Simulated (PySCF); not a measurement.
Run report: C7H7F, NMR shielding calculation

The run: NMR shielding calculation of C7H7F (4-methyl-1-fluorobenzene), SMILES Cc1ccc(F)cc1. Method and program: GIAO WP04/pcSseg-2 NMR shielding, non-relativistic, IEF-PCM chloroform (PySCF 2.14.0).

The geometry comes from this level: PBE0-D3(BJ)/def2-TZVP. Figures and captions count atoms from 1; the log counts them from 0 in places.

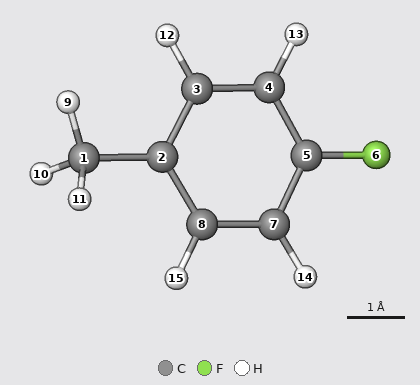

Figure 1. The structure (ball-and-stick view, seen at a tilt; atoms are numbered from 1 in the order of the input). Bond lengths as drawn: C–C 1.38 to 1.50 Å, C–F 1.34 Å and C–H 1.08 to 1.09 Å.

### The input
```
{"job": {"kind": "nmr", "xc": "WP04", "basis": "pcSseg-2", "pop": false, "solvent": "chloroform"}, "charge": 0, "multiplicity": 1}
C      2.225070    -0.157057    -0.124851
C      0.733253    -0.049441    -0.028362
C     -0.033024    -1.096940     0.471203
C     -1.416402    -1.015013     0.541401
C     -2.031929     0.138820     0.103273
F     -3.367764     0.232641     0.168431
C     -1.308379     1.203870    -0.396661
C      0.071579     1.098968    -0.456934
H      2.607703    -0.949661     0.519763
H      2.538160    -0.384317    -1.148362
H      2.710818     0.777592     0.163166
H      0.459420    -1.999805     0.816399
H     -2.014312    -1.828769     0.932501
H     -1.825816     2.096006    -0.726959
H      0.647649     1.932321    -0.845428
```

The first line tells a small driver script what to run in PySCF; the rest is the geometry in Å.

Hardware: 2 CPU threads, shared host.

Run as:
```bash
OMP_NUM_THREADS=2 python <driver script> task.json out
```

### Log
```
coarse grid: 13032 points
cycle   1  E = -379.2490713787  dE =  1.128e+00  |g| = 8.881e-01  |ddm| = 3.552e+00
cycle   2  E = -379.1492573395  dE =  9.981e-02  |g| = 1.180e+00  |ddm| = 1.974e+00
cycle   3  E = -379.3912266280  dE = -2.420e-01  |g| = 1.905e-01  |ddm| = 1.175e+00
cycle   4  E = -379.3987216060  dE = -7.495e-03  |g| = 5.287e-02  |ddm| = 1.717e-01
cycle   5  E = -379.3993211892  dE = -5.996e-04  |g| = 2.284e-02  |ddm| = 5.195e-02
cycle   6  E = -379.3994454369  dE = -1.242e-04  |g| = 5.224e-03  |ddm| = 2.116e-02
cycle   7  E = -379.3994519295  dE = -6.493e-06  |g| = 1.129e-03  |ddm| = 4.338e-03
final grid: 127664 points
cycle   8  E = -379.4083431322  dE = -1.932e-04  |g| = 9.682e-03  |ddm| = 1.196e-01
cycle   9  E = -379.4083270439  dE =  1.609e-05  |g| = 1.324e-02  |ddm| = 1.859e-02
cycle  10  E = -379.4083642187  dE = -3.717e-05  |g| = 2.056e-03  |ddm| = 1.047e-02
cycle  11  E = -379.4083649133  dE = -6.946e-07  |g| = 5.058e-04  |ddm| = 2.299e-03
cycle  12  E = -379.4083649536  dE = -4.025e-08  |g| = 2.666e-04  |ddm| = 5.124e-04
cycle  13  E = -379.4083649705  dE = -1.694e-08  |g| = 6.574e-05  |ddm| = 2.228e-04
cycle  14  E = -379.4083649716  dE = -1.097e-09  |g| = 7.445e-06  |ddm| = 5.035e-05
cycle  15  E = -379.4083649716  dE = -1.160e-11  |g| = 2.612e-06  |ddm| = 7.202e-06
```

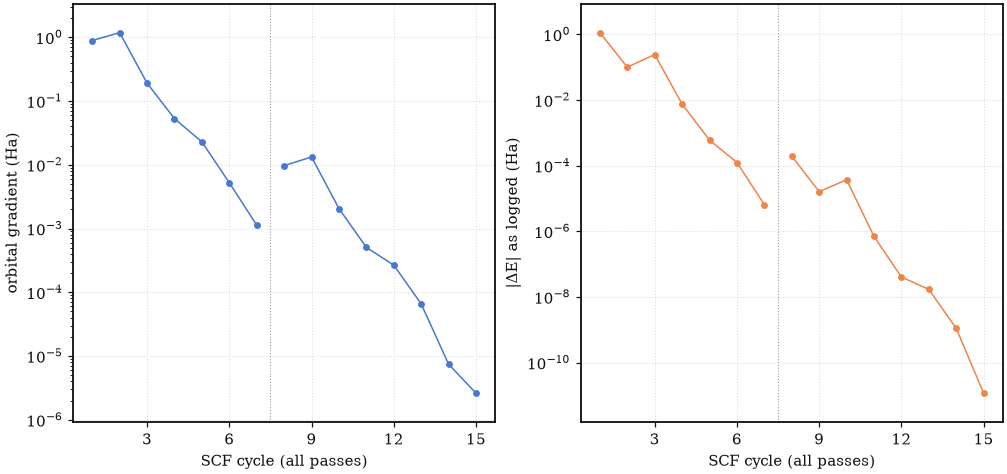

Figure 2. Convergence of the self-consistent field: orbital gradient and size of the energy change against the SCF cycle. The dotted line marks the change from a coarse to the final integration grid. The first 7 cycles use a coarse grid, the final grid takes over at cycle 8, and the field converges after 15 cycles in all.

```
converged SCF energy = -379.4083649716

GIAO shielding tensors (ppm)
atom      isotropic    diamagn.    paramagn.     s11        s22        s33       span
  0 C      150.702     238.135     -87.433    131.651    144.628    175.827     44.176
  1 C       27.986     257.001    -229.015    -75.610     -2.480    162.048    237.658
  2 C       34.387     255.842    -221.455    -70.500     25.677    147.986    218.486
  3 C       50.676     254.736    -204.060    -37.713     34.244    155.497    193.210
  4 C       -0.959     255.154    -256.112    -85.594     16.112     66.605    152.199
  5 F      307.186     473.369    -166.183    235.238    321.704    364.615    129.377
  6 C       50.419     254.960    -204.541    -38.669     34.319    155.607    194.276
  7 C       34.272     256.117    -221.845    -71.484     22.404    151.896    223.380
  8 H       29.647      29.521       0.126     24.904     29.433     34.604      9.701
  9 H       29.330      29.078       0.252     25.942     27.190     34.857      8.914
 10 H       29.438      29.356       0.081     24.890     28.822     34.602      9.712
 11 H       24.569      33.029      -8.459     21.077     23.691     28.940      7.863
 12 H       24.774      30.208      -5.435     21.578     24.693     28.051      6.473
 13 H       24.747      30.281      -5.534     21.551     24.647     28.041      6.490
 14 H       24.524      32.975      -8.451     20.996     23.514     29.062      8.066
```

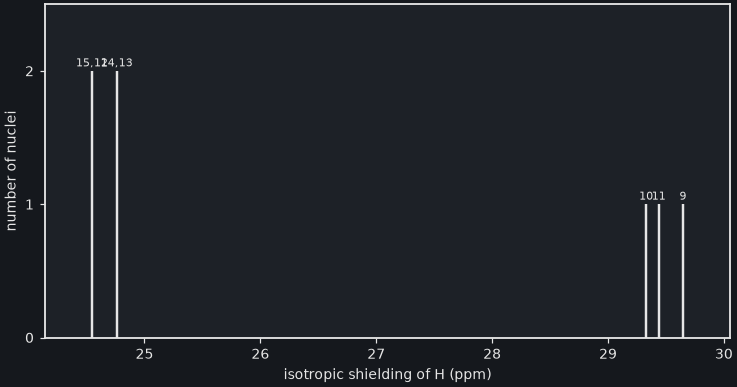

Figure 3. Isotropic shieldings of the hydrogen nuclei in this fixed geometry, labelled by atom number; shielding grows to the right, so chemical shift grows to the left. The least shielded is H15 (24.5 ppm), the most shielded H9 (29.6 ppm).

### Key numbers

| quantity | value |
| --- | --- |
| outcome | converged |
| total energy | −379.408365 hartree |
| HOMO | −8.04 eV |
| LUMO | −2.46 eV |
| dipole moment | 2.54 D |
| isotropic shielding, C | −1.0 to 150.7 ppm |
| isotropic shielding, F | 307.2 ppm |
| isotropic shielding, H | 24.5 to 29.6 ppm |
| wall time | 60 s (CPU time 2.3 min) |
| peak memory | 2.6 GiB |

Hardware: 2 threads of Intel Xeon Platinum 8259CL. The machine was shared with other jobs.
